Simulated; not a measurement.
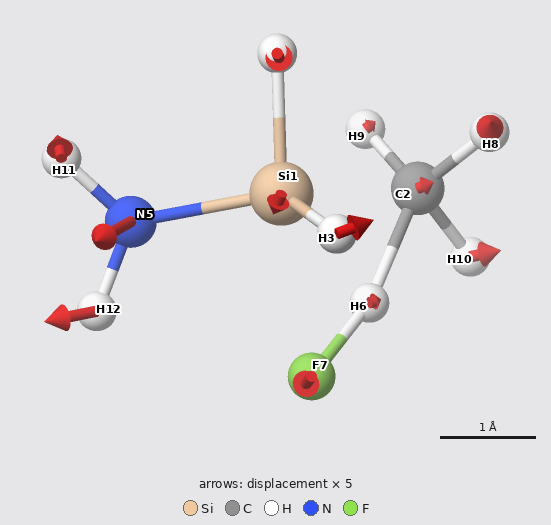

A constrained relaxation of CH8FNSi. The starting structure is drawn; red arrows show the displacements, magnified 5 times. The two geometries are superimposed by the best rigid fit.

The picture is a ball-and-stick view, seen at a tilt.

The reaction that was planned forms Si1–F7, C2–H6 and breaks Si1–C2, H6–F7 (atoms numbered from 1 in input order).

The calculation used RKS PBE0-D4/def2-SVP.

The input:
```yaml
crystal:
  periodic: [false, false, false]
  atoms:
    - {symbol: Si, position_ang: [-0.134400, 0.731700, 0.336300]}
    - {symbol: C, position_ang: [0.599400, -1.308000, 0.524300]}
    - {symbol: H, position_ang: [-1.052800, 1.116100, 1.399400]}
    - {symbol: H, position_ang: [1.174400, 1.290000, 0.739400]}
    - {symbol: N, position_ang: [-0.158000, 1.237600, -1.299700]}
    - {symbol: H, position_ang: [-0.694300, -1.037300, 0.083300]}
    - {symbol: F, position_ang: [-1.688000, -0.415500, -0.197800]}
    - {symbol: H, position_ang: [0.923900, -1.242900, 1.554800]}
    - {symbol: H, position_ang: [1.458600, -1.242700, -0.131000]}
    - {symbol: H, position_ang: [0.205400, -2.325800, 0.405900]}
    - {symbol: H, position_ang: [0.375300, 2.039200, -1.584300]}
    - {symbol: H, position_ang: [-1.009500, 1.157500, -1.830600]}
basis:
  gaussian: {orbitals: def2-SVP}
hamiltonian: {xc: pbe0, dispersion: d4}
relax: {f_tol: 0.08, max_steps: 120, escape_saddle: false, constraints: [{distance: [0, 6]}, {distance: [1, 5]}, {distance: [0, 1]}, {distance: [5, 6]}]}
```

### What happened in the run?

The optimiser took 6 steps. The largest move after the best rigid fit is that of N5, 0.20 Å. Largest moves by element: N 0.20 Å, H 0.13 Å, F 0.11 Å, Si 0.06 Å, C 0.04 Å. Among the contacts that change: Si1–H3 1.457 → 1.488 Å, Si1–H4 1.479 → 1.506 Å, C2–H8 1.082 → 1.098 Å, C2–H10 1.098 → 1.107 Å. Among the angles between lasting bonds that change: Si1–N5–H12 119.5° → 124.1°, H11–N5–H12 111.3° → 114.8°, H3–Si1–N5 127.6° → 125.2°.

Cost: the PBE0-D4/def2-SVP run behind this (12 atoms in its input) needed 8.5 s on 4 threads (processor not recorded). The program was a development build.
